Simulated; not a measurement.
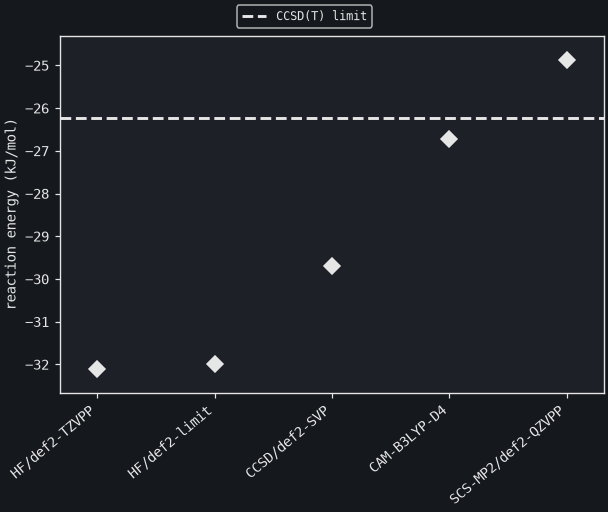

Electronic reaction energy of CH₃BCl₂S (CSB(Cl)Cl) + CH₅BS (BCS) → CH₄BClS (CSBCl) + CH₄BClS (SCBCl) (SMILES in brackets) at several levels (functionals in def2-TZVPP unless a basis is named), isolated molecules at PBE0-D4 triple-zeta geometries, minima by their frequencies, no zero-point or thermal terms. The line is frozen-core CCSD(T) at the basis limit (MP2 extrapolated from triple and quadruple zeta, plus CCSD(T) less MP2 in a smaller set). The distance of CCSD/def2-SVP and SCS-MP2/def2-QZVPP to the limit includes basis error.

Question: Which level comes closest to the line (CCSD(T) limit), and which misses most?

Answer: Closest CAM-B3LYP-D4 (−26.7 kJ/mol), against −26.2 kJ/mol; farthest HF/def2-TZVPP (−32.1 kJ/mol).

Question: What do zero-point energy and temperature add?

Answer: Zero-point change 3.6 kJ/mol; at 298.15 K and 1 bar the CCSD(T) limit plus thermal terms gives an enthalpy of reaction of −23.6 and a free energy of −26.0 kJ/mol (harmonic PBE0-D4 modes, ideal gas).

Caveats: one conformer of each flexible molecule.
